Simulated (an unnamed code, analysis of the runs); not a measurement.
# A homologous series of junctions, from (C≡C)1 chain with isocyanide ends, between Au (111) faces with adatoms, part 6 of 6

How fast does the conductance fall as the molecule grows?

unnamed code; DFT PBE, plane waves, PAW; relaxation of a junction, electrodes held but for their tips (the session's first sound run).

So far, conductance of the junction (G₀): step 3 (the open system, 80 atoms, molecule oligoyne 1, isocyanide …) 0.0978; step 6 (82 atoms, molecule oligoyne 2, isocyanide ends, units 2) 0.0707; step 9 (84 atoms, molecule oligoyne 3, isocyanide ends, units 3) 0.0565; step 12 (86 atoms, molecule oligoyne 4, isocyanide ends, units 4) 0.0362.

## 13. Comparing the runs (continued)

The runs together. Transmission against energy, zero at the Fermi level:

| energy (eV) | oligoyne 1, isocyanide ends, 1 | oligoyne 2, isocyanide ends, 2 | oligoyne 3, isocyanide ends, 3 | oligoyne 4, isocyanide ends, 4 |
| --- | --- | --- | --- | --- |
| -0.700 | 0.00745 | 0.00399 | 0.00238 | 0.00144 |
| -0.560 | 0.0103 | 0.00554 | 0.00326 | 0.00189 |
| -0.455 | 0.0137 | 0.00738 | 0.00436 | 0.00247 |
| -0.315 | 0.0225 | 0.0126 | 0.00764 | 0.00429 |
| -0.175 | 0.0391 | 0.0235 | 0.0151 | 0.00861 |
| -0.070 | 0.0638 | 0.0414 | 0.0289 | 0.0170 |
| 0.000 | 0.0929 | 0.0651 | 0.0494 | 0.0304 |
| 0.070 | 0.143 | 0.112 | 0.0974 | 0.0645 |
| 0.175 | 0.311 | 0.323 | 0.420 | 0.377 |
| 0.315 | 0.999 | 1.65 | 1.46 | 0.705 |
| 0.420 | 1.88 | 1.10 | 0.321 | 0.149 |
| 0.455 | 1.87 | 0.738 | 0.233 | 0.113 |
| 0.560 | 0.980 | 0.313 | 0.125 | 0.0682 |
| 0.700 | 0.437 | 0.172 | 0.0856 | 0.0531 |

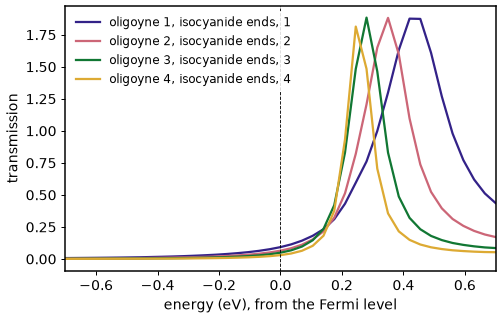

Transmission, plotted against energy.

## 14. Landauer integrals, 86 atoms

This step: Landauer integrals over the computed T(E), interpolated linearly between its energies (analysis of the runs above).

T(E) held rigid; rough near sharp steps of T(E). The conductance at 300 K by shift of the leads' level:

| shift of the leads' level (eV) | conductance at 300 K (G₀) |
| --- | --- |
| -0.350 | 0.00382 |
| -0.300 | 0.00476 |
| -0.250 | 0.00605 |
| -0.200 | 0.00790 |
| -0.150 | 0.0107 |
| -0.100 | 0.0150 |
| -0.050 | 0.0225 |
| 0.000 | 0.0369 |
| 0.050 | 0.0686 |
| 0.100 | 0.150 |
| 0.150 | 0.372 |
| 0.200 | 0.838 |
| 0.250 | 1.23 |
| 0.300 | 0.986 |
| 0.350 | 0.515 |

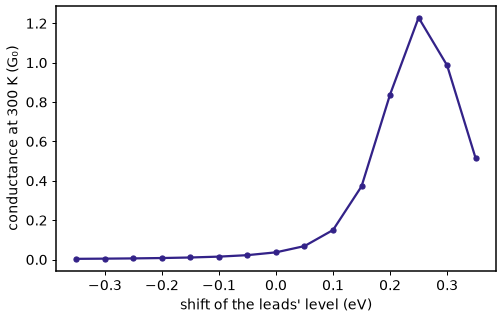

Conductance at 300 K, plotted against shift of the leads' level.

The thermopower is -94.9 μV/K. The Lorenz ratio is 1.54, where the Wiedemann-Franz law gives 1. These values rest on a semilocal level alignment and on the mesh across the current. Moving the level by up to 0.1 eV either way gives -143 to -59 μV/K.

## 15. Fit

This step: exponential fit of the conductance against length (analysis of the runs above).

A straight line through the logarithm tests for exponential decay.

Conductance at 300 K, interpolated from T(E) against repeat units:

| repeat units (unit) | conductance at 300 K, interpolated from T(E) (G₀) |
| --- | --- |
| 1.00 | 0.0983 |
| 2.00 | 0.0713 |
| 3.00 | 0.0573 |
| 4.00 | 0.0369 |

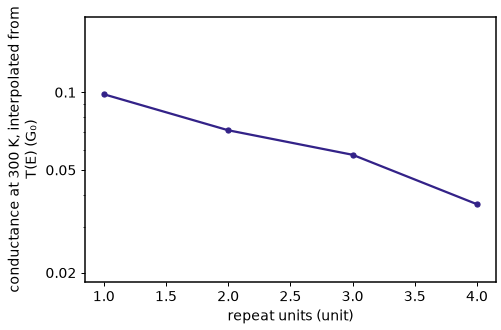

Conductance at 300 K, interpolated from T(E), plotted against repeat units.

Least-squares line through the logarithm of the conductance at 300 K, interpolated from T(E) (ln values against repeat units). The fit:

| slope | intercept | r.m.s. residual | points |
| --- | --- | --- | --- |
| -0.3161 | -1.99 | 0.047 | 4 |

By hand, from the ends of the series: β = ln(0.0983 / 0.0369) / (4 − 1) = 0.33 a unit.

## 16. The decay a length

The same fit against the distance of the apex atoms as built gives a decay per Å, which compares across series.

Conductance at 300 K, interpolated from T(E) against distance of the apex atoms as built:

| distance of the apex atoms as built (Å) | conductance at 300 K, interpolated from T(E) (G₀) |
| --- | --- |
| 10.53 | 0.0983 |
| 13.28 | 0.0713 |
| 16.02 | 0.0573 |
| 18.75 | 0.0369 |

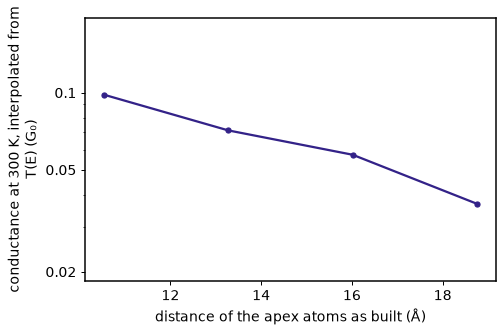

Conductance at 300 K, interpolated from T(E) against distance of the apex atoms as built.

Least-squares line through the logarithm of the conductance at 300 K, interpolated from T(E) (ln values against distance of the apex atoms as built). The fit:

| slope | intercept | r.m.s. residual | points |
| --- | --- | --- | --- |
| -0.1153 | -1.091 | 0.04703 | 4 |

The line has a slope of -0.115 per Å in ln G, and the 4 points scatter about it by 0.047.

## 17. The trend of the thermopower

This step: linear fit of the thermopower against length (analysis of the runs above).

In tunnelling off resonance the thermopower changes about linearly with length; a straight line tests that.

Thermopower at 300 K against repeat units:

| repeat units (unit) | thermopower at 300 K (μV/K) |
| --- | --- |
| 1.00 | -45.1 |
| 2.00 | -58.8 |
| 3.00 | -78.9 |
| 4.00 | -94.9 |

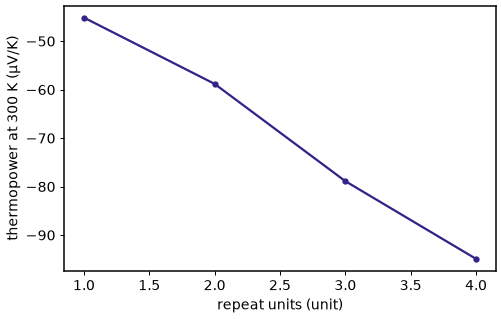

Thermopower at 300 K against repeat units.

Least-squares line through the thermopower at 300 K (values against repeat units). The fit:

| slope | intercept | r.m.s. residual | points |
| --- | --- | --- | --- |
| -16.93 | -27.1 | 1.307 | 4 |

The line has a slope of -16.9 μV/K a repeat unit, and the 4 points scatter about it by 1.3 μV/K.

## 18. Summary of results

| Item | Value |
| --- | --- |
| conductance, (C≡C)1 chain with isocyanide ends | 0.0978 G₀ |
| thermopower, (C≡C)1 chain with isocyanide ends | -45.1 μV/K |
| conductance, (C≡C)2 chain with isocyanide ends | 0.0707 G₀ |
| thermopower, (C≡C)2 chain with isocyanide ends | -58.8 μV/K |
| conductance, (C≡C)3 chain with isocyanide ends | 0.0565 G₀ |
| thermopower, (C≡C)3 chain with isocyanide ends | -78.9 μV/K |
| conductance, (C≡C)4 chain with isocyanide ends | 0.0362 G₀ |
| thermopower, (C≡C)4 chain with isocyanide ends | -94.9 μV/K |
| decay constant a repeat unit | 0.32 |
| decay constant a length | 0.115 per Å |

In words: The fitted decay constant is 0.32 a repeat unit, or 0.12 per Å. The conductance falls off about exponentially with length, as tunnelling does. Semilocal functionals put a molecule's frontier levels too near the Fermi level, so conductances off resonance usually come out too high. The mesh of 4 × 4 points across the current is coarse: where the lead's channel count steps, T(E) can show bumps that belong to the mesh. Transport is coherent and elastic here: the atoms are frozen, so scattering by vibrations plays no part. The free region is short: held atoms still bear up to 0.6 eV/Å after a relaxation. Spin-orbit coupling is left out, which matters for the bands of heavy atoms. One term of the program's error estimate for a conductance, of a junction or of the perfect wire, reaches 47 % in this session.

Measured cost of this study's runs, whether or not they are used above (unnamed code, SCF, transmission and DOS, PBE, k-mesh 4×4×1, cutoff 420 eV), all on 1 × NVIDIA GB200 (shared by up to 2 runs) with 16 threads of Arm Neoverse V2, shared host:

| formula | atoms | wall time |
| --- | --- | --- |
| Au37C2N | 80 | 74 s |
| Au37C3N | 82 | 7.1 min |
| Au37C4N | 84 | 76 s |
| Au37C5N | 86 | 7 min |

[Hosts, paths, dates, database ids (printed as entryN), source tags and the programs' standing remarks are cut or masked in the printed files.]
